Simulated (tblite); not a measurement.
# Geometry relaxation, with input and output: C$_{4}$H$_{12}$OSi$_{2}$ (part 1 of 2)

The run: geometry relaxation of C$_{4}$H$_{12}$OSi$_{2}$, SMILES CC(=O)CC([SiH3])[SiH3]. Method and program: GFN2-xTB geometry optimisation, gas phase (tblite 0.8.0).

It belongs to a series of runs on one base structure; here: H on C replaced by COCH3.

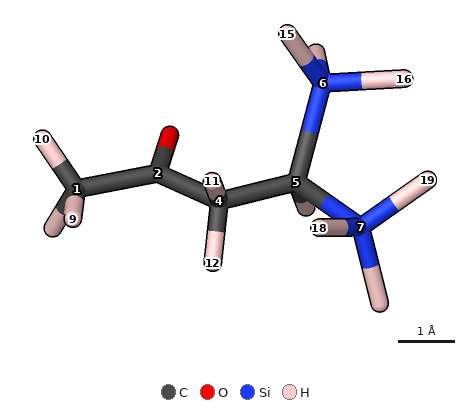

**Figure 1.** The starting structure (stick view, seen at a tilt; atoms are numbered from 1 in the order of the input).

Input file
```
{"job": {"kind": "relax", "xc": "GFN2-xTB", "basis": "xTB"}, "charge": 0, "multiplicity": 1}
C      2.977500    -0.275800    -0.399700
C      1.511400    -0.667300    -0.305000
O      1.239200    -1.873300    -0.153800
C      0.451200     0.343100    -0.364500
C     -0.945800    -0.127600    -0.240600
Si    -1.439100    -1.013900     1.281200
Si    -2.026800     1.401800    -0.386600
H      3.375400    -0.655500    -1.372400
H      3.094700     0.821100    -0.438700
H      3.579000    -0.667000     0.414200
H      0.625300     1.108200     0.419800
H      0.586100     0.878600    -1.326100
H     -1.158800    -0.816200    -1.098100
H     -1.392200    -2.490500     1.144200
H     -0.779000    -0.571600     2.509400
H     -2.880300    -0.708200     1.508400
H     -2.368100     1.658100    -1.787000
H     -1.232500     2.517300     0.175700
H     -3.227200     1.148000     0.412100
```

The first line tells a small driver script what to run in tblite; the rest is the geometry in Å.

Command:
```bash
OMP_NUM_THREADS=1 python <driver script> task.json out
```

The program's output
```
step      E/eV     max force
  0    -603.26796    3.709
  1    -603.44192    3.669
  2    -603.53153    0.746
  3    -603.55427    0.428
  4    -603.58450    0.374
  5    -603.60903    0.459
  6    -603.64171    0.459
  7    -603.66554    0.322
  8    -603.68282    0.273
  9    -603.69584    0.267
 10    -603.70870    0.347
 11    -603.71919    0.286
 12    -603.72655    0.175
 13    -603.73243    0.171
 14    -603.73854    0.200
 15    -603.74501    0.245
 16    -603.75178    0.217
 17    -603.75853    0.253
 18    -603.76436    0.188
 19    -603.76872    0.149
 20    -603.77198    0.132
 21    -603.77508    0.130
 22    -603.77890    0.181
 23    -603.78306    0.170
 24    -603.78630    0.105
 25    -603.78830    0.132
 26    -603.78983    0.141
 27    -603.79164    0.135
 28    -603.79412    0.117
 29    -603.79713    0.142
 30    -603.80005    0.127
 31    -603.80242    0.110
 32    -603.80467    0.104
 33    -603.80737    0.125
 34    -603.81075    0.174
 35    -603.81470    0.197
 36    -603.81867    0.156
 37    -603.82238    0.135
 38    -603.82629    0.167
 39    -603.83121    0.224
 40    -603.83720    0.325
 41    -603.84374    0.336
 42    -603.84968    0.148
 43    -603.85289    0.148
 44    -603.85475    0.416
 45    -603.85743    0.230
 46    -603.86128    0.075
 47    -603.86355    0.120
 48    -603.86578    0.127
 49    -603.86762    0.130
 50    -603.87030    0.106
 51    -603.87248    0.105
 52    -603.87392    0.098
 53    -603.87492    0.072
 54    -603.87586    0.054
 55    -603.87665    0.055
 56    -603.87725    0.060
 57    -603.87780    0.063
 58    -603.87842    0.062
 59    -603.87916    0.073
 60    -603.87991    0.080
 61    -603.88062    0.072
 62    -603.88133    0.047
 63    -603.88209    0.060
 64    -603.88287    0.063
 65    -603.88372    0.087
 66    -603.88477    0.095
 67    -603.88606    0.076
 68    -603.88740    0.076
 69    -603.88848    0.065
 70    -603.88933    0.063
 71    -603.89023    0.072
 72    -603.89146    0.079
 73    -603.89323    0.102
 74    -603.89551    0.160
 75    -603.89731    0.203
 76    -603.89815    0.205
 77    -603.90080    0.100
 78    -603.90160    0.050
 79    -603.90239    0.055
 80    -603.90290    0.054
 81    -603.90399    0.068
 82    -603.90509    0.078
 83    -603.90628    0.080
 84    -603.90717    0.061
 85    -603.90788    0.058
 86    -603.90847    0.059
 87    -603.90907    0.065
 88    -603.90970    0.055
 89    -603.91034    0.078
 90    -603.91087    0.054
 91    -603.91123    0.058
 92    -603.91148    0.050
 93    -603.91172    0.040
 94    -603.91191    0.041
 95    -603.91204    0.034
 96    -603.91215    0.031
 97    -603.91226    0.029
 98    -603.91235    0.022
 99    -603.91243    0.023
100    -603.91248    0.013
101    -603.91251    0.011
102    -603.91253    0.015
103    -603.91257    0.022
104    -603.91262    0.024
105    -603.91266    0.015
106    -603.91271    0.015
107    -603.91275    0.015
108    -603.91280    0.017
109    -603.91287    0.019
110    -603.91292    0.014
111    -603.91295    0.013
112    -603.91298    0.014
113    -603.91302    0.018
114    -603.91308    0.020
115    -603.91313    0.016
116    -603.91315    0.011
117    -603.91316    0.009
```

Trajectory as extended XYZ (Å, eV, eV/Å), 12 of the 118 frames kept, from step=0 to step=117
```
19
Properties=species:S:1:pos:R:3:forces:R:3 step=0 energy=-603.26796
C     2.9775   -0.2758   -0.3997   -0.1280   0.9550  -1.1040
C     1.5114   -0.6673   -0.3050    0.5560  -3.5760   0.8120
O     1.2392   -1.8733   -0.1538    0.3080   2.1670  -0.2490
C     0.4512    0.3431   -0.3645    0.9430   1.6630  -0.1830
C    -0.9458   -0.1276   -0.2406   -0.6930  -0.3060  -1.8110
Si   -1.4391   -1.0139    1.2812   -0.6950  -1.7370   1.5960
Si   -2.0268    1.4018   -0.3866   -0.5310   0.5940  -0.0630
H     3.3754   -0.6555   -1.3724   -0.2430   0.0480   0.8020
H     3.0947    0.8211   -0.4387   -0.0890  -0.3910   0.1380
H     3.5790   -0.6670    0.4142   -0.1980  -0.1930  -0.0670
H     0.6253    1.1082    0.4198    0.2960  -0.2960  -0.2320
H     0.5861    0.8786   -1.3261    0.0600  -0.0450   0.1980
H    -1.1588   -0.8162   -1.0981    0.1080   0.4190   0.5030
H    -1.3922   -2.4905    1.1442    0.1320   0.4340   0.0470
H    -0.7790   -0.5716    2.5094    0.1910   0.0690  -0.0970
H    -2.8803   -0.7082    1.5084    0.2760  -0.2200   0.0490
H    -2.3681    1.6581   -1.7870    0.0360   0.1010   0.0100
H    -1.2325    2.5173    0.1757   -0.2750  -0.0500  -0.1190
H    -3.2272    1.1480    0.4121   -0.0530   0.3650  -0.2280
19
Properties=species:S:1:pos:R:3:forces:R:3 step=11 energy=-603.71919
C     2.9472   -0.2749   -0.4254   -0.0120  -0.0090   0.0220
C     1.5157   -0.7415   -0.2788   -0.0030  -0.1810   0.2220
O     1.2386   -1.8981   -0.0813   -0.1260  -0.0420   0.0040
C     0.4894    0.3560   -0.3533    0.0860  -0.0200   0.0130
C    -0.9705   -0.0870   -0.2461    0.0100  -0.0030   0.0190
Si   -1.4222   -1.1076    1.3115   -0.0210   0.0450   0.0330
Si   -2.0937    1.4445   -0.4274   -0.0080   0.1690   0.0080
H     3.3625   -0.6604   -1.3542   -0.0050  -0.0480  -0.0010
H     3.0158    0.8070   -0.4290    0.0340   0.0630   0.0010
H     3.5370   -0.6810    0.3962   -0.0160   0.0040  -0.0770
H     0.7581    1.0678    0.4284   -0.1180   0.0700   0.1730
H     0.6736    0.8734   -1.2970   -0.0880   0.0900  -0.1590
H    -1.1506   -0.7557   -1.0883   -0.0800  -0.0450  -0.1320
H    -1.2945   -2.5502    1.1741    0.1290  -0.0240  -0.0640
H    -0.6794   -0.5908    2.4584    0.1340   0.0040   0.0330
H    -2.8477   -0.8502    1.5899    0.0630  -0.0400  -0.0200
H    -2.3844    1.7437   -1.8342    0.0410  -0.0500   0.0030
H    -1.3576    2.5810    0.1349    0.0130   0.0760  -0.0030
H    -3.3471    1.3334    0.3139   -0.0310  -0.0600  -0.0740
19
Properties=species:S:1:pos:R:3:forces:R:3 step=21 energy=-603.77508
C     2.9137   -0.3078   -0.4099   -0.0290   0.0210  -0.0340
C     1.4784   -0.7535   -0.2275   -0.0240   0.0250   0.0740
O     1.1734   -1.8973   -0.0069   -0.0330  -0.1050   0.0580
C     0.4676    0.3597   -0.3303    0.0470   0.1180  -0.0070
C    -1.0009   -0.0584   -0.2439    0.0960   0.0070  -0.0880
Si   -1.3574   -1.1223    1.3093    0.0680   0.0200  -0.0710
Si   -2.0963    1.5011   -0.4374    0.0100  -0.0940  -0.0160
H     3.3020   -0.7051   -1.3454   -0.0540  -0.0190  -0.0590
H     2.9836    0.7747   -0.4255    0.0570   0.0360  -0.0130
H     3.5436   -0.7052    0.3819   -0.0740  -0.0510   0.0670
H     0.7021    1.0589    0.4768    0.0200   0.0520   0.0370
H     0.6743    0.8840   -1.2685   -0.0390   0.0610  -0.0400
H    -1.1976   -0.6975   -1.1126   -0.0380  -0.0150   0.0700
H    -1.1343   -2.5472    1.1280    0.0030  -0.0460  -0.0260
H    -0.5477   -0.6076    2.4200   -0.0110   0.0120  -0.0250
H    -2.7794   -0.9347    1.6213   -0.0170   0.0130   0.0570
H    -2.3361    1.7473   -1.8622    0.0580   0.0320  -0.0570
H    -1.4029    2.6693    0.1191   -0.0070  -0.0360   0.0190
H    -3.3960    1.3511    0.2063   -0.0330  -0.0300   0.0540
19
Properties=species:S:1:pos:R:3:forces:R:3 step=32 energy=-603.80467
C     2.8841   -0.3368   -0.4094    0.0010  -0.0120  -0.0060
C     1.4369   -0.7072   -0.1843    0.0450   0.0380  -0.0350
O     1.0930   -1.8228    0.1193    0.0760  -0.0060   0.0500
C     0.4535    0.4182   -0.3326    0.0590   0.0180   0.0000
C    -1.0012   -0.0448   -0.2628    0.0970   0.0250  -0.0270
Si   -1.2941   -1.1371    1.2851    0.0160  -0.0070  -0.0540
Si   -2.1205    1.4880   -0.4592    0.0480  -0.0870   0.0200
H     3.2189   -0.7554   -1.3582   -0.0190  -0.0390   0.0350
H     3.0308    0.7399   -0.4355   -0.0360  -0.0340   0.0270
H     3.4869   -0.7772    0.3823    0.0400  -0.0090  -0.0520
H     0.6819    1.1095    0.4860   -0.0770   0.0480  -0.0130
H     0.6703    0.9509   -1.2649   -0.0190  -0.0160   0.0140
H    -1.1627   -0.7024   -1.1253   -0.0510   0.0690   0.0290
H    -1.1002   -2.5624    1.0709   -0.0580  -0.0220   0.0190
H    -0.4673   -0.6036    2.3714    0.0450  -0.0300  -0.0030
H    -2.6971   -0.9636    1.6832   -0.0540   0.0520   0.0160
H    -2.2491    1.7757   -1.8933   -0.0580   0.0150   0.0090
H    -1.4495    2.6422    0.1516   -0.0290   0.0040   0.0380
H    -3.4246    1.2979    0.1681   -0.0230  -0.0070  -0.0660
19
Properties=species:S:1:pos:R:3:forces:R:3 step=43 energy=-603.85289
C     2.9001   -0.3764   -0.4154   -0.0360   0.0460   0.0110
C     1.4506   -0.6413   -0.0905    0.0140   0.0030  -0.1000
O     1.0986   -1.7085    0.3514   -0.0990  -0.0280   0.1060
C     0.4639    0.4702   -0.3346    0.0890  -0.0470  -0.0290
C    -0.9832   -0.0289   -0.2905    0.1150   0.0170   0.0490
Si   -1.2475   -1.1495    1.2502   -0.0070   0.0350   0.0000
Si   -2.1564    1.4618   -0.4596    0.0250  -0.0500   0.0070
H     3.1292   -0.8139   -1.3880   -0.0340  -0.0120   0.0490
H     3.1177    0.6861   -0.4591   -0.0020   0.0270   0.0350
H     3.5285   -0.8662    0.3296   -0.0310   0.0510  -0.1070
H     0.6356    1.2137    0.4539   -0.0250  -0.0810   0.0190
H     0.7054    0.9734   -1.2761   -0.0100  -0.0710  -0.0420
H    -1.1400   -0.6722   -1.1627    0.0490   0.0240   0.0030
H    -1.2318   -2.5911    1.0261    0.0240   0.0770  -0.0650
H    -0.3465   -0.6908    2.3079   -0.0030  -0.0300   0.0420
H    -2.6116   -0.8504    1.7252   -0.0240   0.0190   0.0140
H    -2.2561    1.8290   -1.8784    0.0410   0.0460  -0.0030
H    -1.5640    2.5863    0.2779   -0.0730  -0.0060  -0.0120
H    -3.5024    1.1780    0.0251   -0.0120  -0.0200   0.0240
19
Properties=species:S:1:pos:R:3:forces:R:3 step=53 energy=-603.87492
C     2.8951   -0.3863   -0.4236   -0.0020   0.0180  -0.0120
C     1.4573   -0.6341   -0.0554    0.0070  -0.0450   0.0130
O     1.1067   -1.6649    0.4685   -0.0460   0.0030   0.0050
C     0.4815    0.4710   -0.3490    0.0170  -0.0480   0.0130
C    -0.9618   -0.0234   -0.3002    0.0070   0.0020   0.0490
Si   -1.2377   -1.1210    1.2548   -0.0080  -0.0050   0.0050
Si   -2.1671    1.4390   -0.4610    0.0080   0.0220  -0.0040
H     3.0710   -0.8171   -1.4091    0.0250   0.0160   0.0020
H     3.1162    0.6757   -0.4612    0.0190   0.0200  -0.0120
H     3.5520   -0.8860    0.2860   -0.0150  -0.0020  -0.0500
H     0.6473    1.2170    0.4378   -0.0050   0.0300  -0.0650
H     0.7300    0.9397   -1.3064    0.0070   0.0050   0.0480
H    -1.1091   -0.6723   -1.1705   -0.0080   0.0040   0.0410
H    -1.2715   -2.5445    0.9461    0.0000   0.0060   0.0020
H    -0.3317   -0.7430    2.3411   -0.0520   0.0140  -0.0110
H    -2.5908   -0.7752    1.7413    0.0270  -0.0240   0.0030
H    -2.2225    1.8743   -1.8623    0.0130   0.0060  -0.0210
H    -1.6606    2.5642    0.3316    0.0040   0.0060   0.0300
H    -3.5142    1.0962   -0.0158    0.0000  -0.0270  -0.0370
```

The GFN2-xTB geometry optimisation behind this (19 atoms in its input) took 1.9 s of wall time on one thread of Intel Xeon at 2.7 GHz, with a peak memory of 0.18 GiB. The host was shared with other jobs.
